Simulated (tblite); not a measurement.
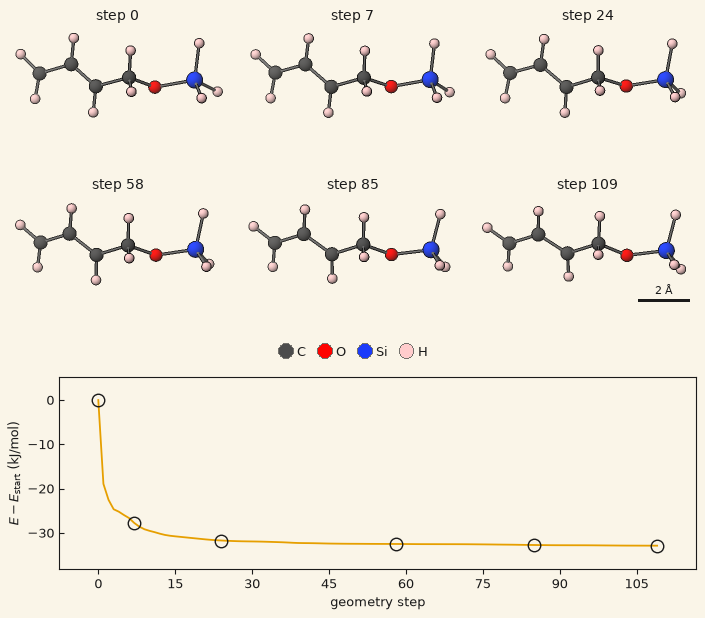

Frames of a relaxation of C₄H₉OSi (multiplicity 2), marked on the history of the run. The picture is a ball-and-stick view, seen at a tilt.

Method: GFN2-xTB geometry optimisation, gas phase (tblite). 

> What happens along the run?

The largest move after the best rigid fit is that of an H atom, 0.50 Å. By element the largest moves are H 0.50 Å, O 0.19 Å, C 0.18 Å, Si 0.12 Å. Near-neighbour distances that change, for instance: C–C 1.452 → 1.368 Å, C–C 1.328 → 1.379 Å, O–Si 1.667 → 1.618 Å, H–Si 1.487 → 1.452 Å. Among the angles between lasting bonds that change: C–O–Si 117.4° → 129.5°, O–Si–H 109.6° → 99.1°, C–C–H 122.0° → 117.4°. Among other motions, groups turn about C–C by about 25°. The energy falls by 32.9 kJ/mol in 109 geometry steps. From step 0 to 7: an H atom moves most (0.12 Å), energy −27.7 kJ/mol. From step 7 to 24: an H atom moves most (0.17 Å), energy −3.98 kJ/mol. From step 24 to 58: H atoms move most (0.16 Å), energy −0.78 kJ/mol. From step 58 to 85: an H atom moves most (0.16 Å), energy −0.23 kJ/mol. From step 85 to 109: an H atom moves most (0.18 Å), energy −0.15 kJ/mol.

```
step  E − E(0), kJ/mol
   0              0.00
   1            -18.93
   2            -22.53
   3            -24.66
   4            -25.20
   5            -25.96
   6            -26.64
   7            -27.74
   8            -28.58
   9            -29.17
  10            -29.53
  15            -30.77
  20            -31.35
  26            -31.82
  31            -31.94
  36            -32.11
  41            -32.30
  46            -32.41
  52            -32.47
  57            -32.49
  62            -32.52
  67            -32.54
  73            -32.56
  78            -32.63
  83            -32.70
  88            -32.76
  93            -32.78
  99            -32.82
 104            -32.86
 109            -32.88
```

The GFN2-xTB geometry optimisation behind this (15 atoms in its input) needed 0.66 s of wall time on one thread of Arm Neoverse V1, with a peak memory of 0.17 GiB. The host was shared, so the time is rough.
